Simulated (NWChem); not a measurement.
# Single-point calculation, with input and output: CH₃Cu

System: CH₃Cu.
Method: CAM-B3LYP/def2-SVP, RKS, dispersion D3(BJ) (NWChem 7.3.0).

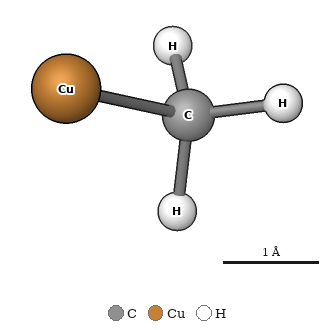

**Figure 1.** The structure (ball-and-stick view, seen at a tilt). Sticks mark near contacts. Bond lengths as drawn: C–Cu 1.90 Å and C–H 1.09 Å.

**The input**
```
start struct
title "CH3Cu"
memory stack 880 mb heap 220 mb global 1100 mb
geometry noautosym nocenter noautoz
  C      5.044920     0.156570     2.040180
  Cu     3.875710     0.359490     3.524930
  H      6.030890     0.534570     2.316280
  H      4.645140     0.725390     1.198920
  H      5.105600    -0.902620     1.784090
end
basis spherical bse
  * library def2-SVP
end
dft
  xc xcamb88 1.00 lyp 0.81 vwn_5 0.19 hfexch 1.00
  cam 0.33 cam_alpha 0.19 cam_beta 0.46
  disp vdw 4
  grid fine
  convergence energy 1e-08
  direct
  maxiter 100
  mulliken
  print low
end
task dft energy
```

Command:
```bash
nwchem struct.nw > struct.out
```

**What the program printed**
```
Northwest Computational Chemistry Package (NWChem) 7.3.0
             --------------------------------------------------------

           Job information
           ---------------

    nwchem branch   = 7.3.0
    use scalapack   = T
    input           = struct.nw
    prefix          = struct.
    data base       = ./struct.db
    status          = startup
    nproc           =        1

           Memory information
           ------------------

    heap     =     28835838 doubles =      220.0 Mbytes
    stack    =    115343355 doubles =      880.0 Mbytes
    global   =    144179200 doubles =     1100.0 Mbytes (distinct from heap & stack)
    total    =    288358393 doubles =     2200.0 Mbytes
    verify   = yes
    hardfail = no

           Directory information
           ---------------------

  0 permanent = .
  0 scratch   = .

                                NWChem Input Module
                                -------------------

                                       CH3Cu
                                       -----

 Scaling coordinates for geometry "geometry" by  1.889725989
 (inverse scale =  0.529177249)

                             Geometry "geometry" -> ""
                             -------------------------

 Output coordinates in angstroms (scale by  1.889725989 to convert to a.u.)

  No.       Tag          Charge          X              Y              Z
 ---- ---------------- ---------- -------------- -------------- --------------
    1 C                    6.0000     5.04492000     0.15657000     2.04018000
    2 Cu                  29.0000     3.87571000     0.35949000     3.52493000
    3 H                    1.0000     6.03089000     0.53457000     2.31628000
    4 H                    1.0000     4.64514000     0.72539000     1.19892000
    5 H                    1.0000     5.10560000    -0.90262000     1.78409000

      Atomic Mass
      -----------

      C                 12.000000
      Cu                62.929800
      H                  1.007825

 Effective nuclear repulsion energy (a.u.)      76.6428778514

            Nuclear Dipole moment (a.u.)
            ----------------------------
        X                 Y               Z
 ---------------- ---------------- ----------------
   299.4209223838    22.1513113464   226.3198960771

            XYZ format geometry
            -------------------
     5
 geometry
 C                     5.04492000     0.15657000     2.04018000
 Cu                    3.87571000     0.35949000     3.52493000
 H                     6.03089000     0.53457000     2.31628000
 H                     4.64514000     0.72539000     1.19892000
 H                     5.10560000    -0.90262000     1.78409000

 ==============================================================================
                                internuclear distances
 ------------------------------------------------------------------------------
       center one      |      center two      | atomic units |  angstroms
 ------------------------------------------------------------------------------
    2 Cu               |   1 C                |     3.59183  |     1.90071
    3 H                |   1 C                |     2.06253  |     1.09144
    4 H                |   1 C                |     2.06240  |     1.09137
    5 H                |   1 C                |     2.06244  |     1.09140
 ------------------------------------------------------------------------------
                         number of included internuclear distances:          4
 ==============================================================================

 ==============================================================================
                                 internuclear angles
 ------------------------------------------------------------------------------
        center 1       |       center 2       |       center 3       |  degrees
 ------------------------------------------------------------------------------
    2 Cu               |   1 C                |   3 H                |   108.73
    2 Cu               |   1 C                |   4 H                |   108.73
    2 Cu               |   1 C                |   5 H                |   108.73
    3 H                |   1 C                |   4 H                |   110.21
    3 H                |   1 C                |   5 H                |   110.20
    4 H                |   1 C                |   5 H                |   110.20
 ------------------------------------------------------------------------------
                            number of included internuclear angles:          6
 ==============================================================================

 Summary of "ao basis" -> "" (spherical)
 ------------------------------------------------------------------------------
       Tag                 Description            Shells   Functions and Types
 ---------------- ------------------------------  ------  ---------------------
 *                          def2-SVP                  on all atoms

                                 NWChem DFT Module
                                 -----------------

                                       CH3Cu

                      Basis "ao basis" -> "ao basis" (spherical)
                      -----
  [basis functions not shown]

 Summary of "ao basis" -> "ao basis" (spherical)
 ------------------------------------------------------------------------------
       Tag                 Description            Shells   Functions and Types
 ---------------- ------------------------------  ------  ---------------------
 C                          def2-SVP                 6       14   3s2p1d
 Cu                         def2-SVP                11       31   5s3p2d1f
 H                          def2-SVP                 3        5   2s1p

  int_init: cando_txs set to always be  F
  Caching 1-el integrals
   Time after variat. SCF:      0.3

     ---------------------------------------------
      Total Density - Mulliken Population Analysis
     ---------------------------------------------

    Atom       Charge   Shell Charges
 -----------   ------   -------------------------------------------------------
    1 C    6     6.41   1.99  0.94  0.26  1.98  1.22  0.01
    2 Cu  29    28.97   2.00  2.00  2.00  0.92 -0.00  6.00  6.01  0.08  8.41  1.57  0.00
    3 H    1     0.87   0.66  0.19  0.03
    4 H    1     0.87   0.66  0.19  0.03
    5 H    1     0.87   0.66  0.19  0.03
   Time prior to 1st pass:      0.3

           Memory utilization after 1st SCF pass:
           Heap Space remaining (MW):        0.00                 112
          Stack Space remaining (MW):      115.34           115342892

   convergence    iter        energy       DeltaE   RMS-Dens  Diis-err    time
 ---------------- ----- ----------------- --------- --------- ---------  ------
 d= 0,ls=0.0,diis     1  -1680.0427861916 -1.76D+03  4.74D-02  1.94D+00     1.7
 d= 0,ls=0.0,diis     2  -1678.7023218480  1.34D+00  3.82D-02  2.25D+01     3.1
 d= 0,ls=0.0,diis     3  -1680.2043297567 -1.50D+00  2.23D-03  9.25D-03     4.4
 d= 0,ls=0.0,diis     4  -1680.2051496553 -8.20D-04  7.92D-04  4.06D-03     5.8
 d= 0,ls=0.0,diis     5  -1680.2055721864 -4.23D-04  4.63D-04  5.28D-04     7.3
  Resetting Diis
 d= 0,ls=0.0,diis     6  -1680.2056383287 -6.61D-05  1.77D-04  3.47D-05     8.8
 d= 0,ls=0.0,diis     7  -1680.2056454429 -7.11D-06  4.58D-05  1.74D-06    10.2
 d= 0,ls=0.0,diis     8  -1680.2056457937 -3.51D-07  1.59D-05  2.20D-06    11.7
 d= 0,ls=0.0,diis     9  -1680.2056460080 -2.14D-07  1.93D-05  5.69D-07    13.2
 d= 0,ls=0.0,diis    10  -1680.2056461131 -1.05D-07  8.05D-06  4.30D-08    14.7
 d= 0,ls=0.0,diis    11  -1680.2056461244 -1.14D-08  1.12D-06  6.22D-09    16.2
 d= 0,ls=0.0,diis    12  -1680.2056461254 -9.37D-10  1.11D-06  5.72D-10    17.7

         Total DFT energy =    -1680.205646125357
      One electron energy =    -2492.775364638902
           Coulomb energy =      809.700436958759
    Exchange-Corr. energy =      -73.771889488529
 Nuclear repulsion energy =       76.642877851382

    Dispersion correction =       -0.001706808067

 Numeric. integr. density =       38.000000406344

     Total iterative time =     17.5s

     ---------------------------------------------
      Total Density - Mulliken Population Analysis
     ---------------------------------------------

    Atom       Charge   Shell Charges
 -----------   ------   -------------------------------------------------------
    1 C    6     6.21   1.98  0.88  0.19  2.08  1.05  0.02
    2 Cu  29    28.84   2.00  2.00  2.00  0.92  0.04  6.00  6.00  0.11  7.84  1.94  0.00
    3 H    1     0.98   0.73  0.23  0.02
    4 H    1     0.98   0.73  0.23  0.02
    5 H    1     0.98   0.73  0.23  0.02

     -------------------------------------------
      Total Density - Lowdin Population Analysis
     -------------------------------------------

    Atom       Charge   Shell Charges
 -----------   ------   -------------------------------------------------------
    1 C    6     6.29   1.96  0.58  0.35  1.85  1.51  0.05
    2 Cu  29    28.76   2.00  2.00  1.97  0.64  0.21  5.99  5.89  0.24  7.66  2.17  0.00
    3 H    1     0.98   0.63  0.28  0.07
    4 H    1     0.98   0.63  0.28  0.07
    5 H    1     0.98   0.63  0.28  0.07

 Task  times  cpu:       17.7s     wall:       17.7s
 Total times  cpu:       17.7s     wall:       17.7s
```

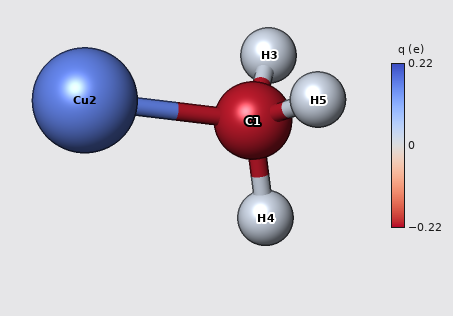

**Figure 2.** Mulliken charges, as the colour of each atom (ball-and-stick view, seen at a tilt; atoms are numbered from 1 in the order of the input). By element: C −0.21, Cu +0.16 and H +0.02 e.

**Results in brief**

| quantity | value |
| --- | --- |
| outcome | converged |
| total energy | −1680.205646 hartree |
| dispersion energy | −0.001707 hartree |
| hardware | 1 thread of Intel Xeon @ 2.90GHz (Ice Lake), 16 GiB of memory available, shared host |
| wall time | 18 s |
| peak memory | 0.12 GiB |
